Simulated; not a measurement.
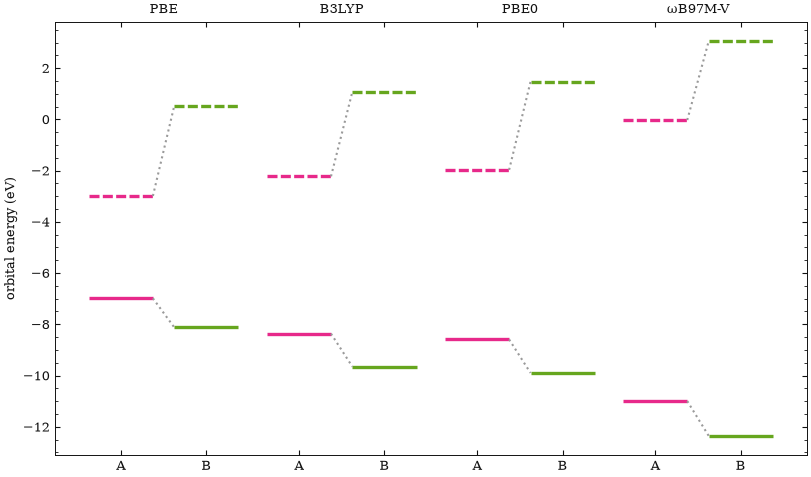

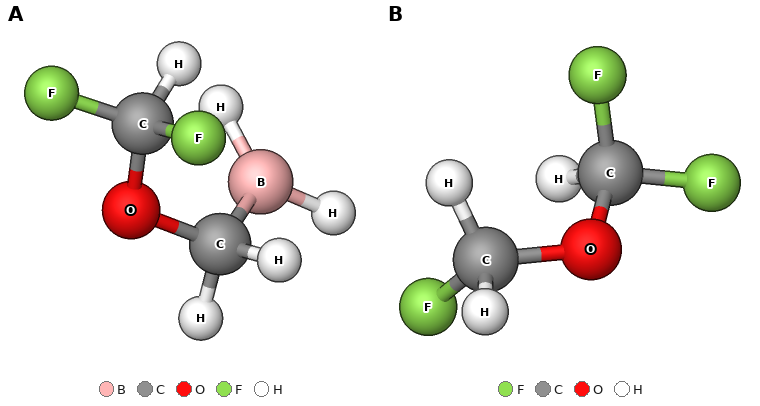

One change: A, C₂H₅BF₂O (SMILES BCOC(F)F), becomes B, C₂H₃F₃O (SMILES FCOC(F)F). BH₂ on C is replaced by F. HOMO (solid) and LUMO (dashed) computed in def2-TZVPP at PBE0-D4/def2-TZVP geometries, both minima by their frequencies, gas phase. Empty levels above zero depend strongly on the basis.

Q: What does the change do to HOMO and LUMO?

A: PBE: the HOMO falls by 1.14 eV, the LUMO rises by 3.52 eV, and the separation goes from 4.00 to 8.65 eV. B3LYP: the HOMO falls by 1.29 eV, the LUMO rises by 3.31 eV, and the separation goes from 6.14 to 10.74 eV. PBE0: the HOMO falls by 1.31 eV, the LUMO rises by 3.44 eV, and the separation goes from 6.62 to 11.36 eV. ωB97M-V: the HOMO falls by 1.35 eV, the LUMO rises by 3.07 eV, and the separation goes from 10.97 to 15.39 eV.

Q: Do the functionals agree on the effect?

A: They agree on the direction for both levels; the HOMO shift lies between −1.35 and −1.14 eV and the LUMO shift between 3.07 and 3.52 eV, while the separations themselves differ by up to 7.0 eV between functionals.

Known limits of this run: one conformer of each flexible molecule.
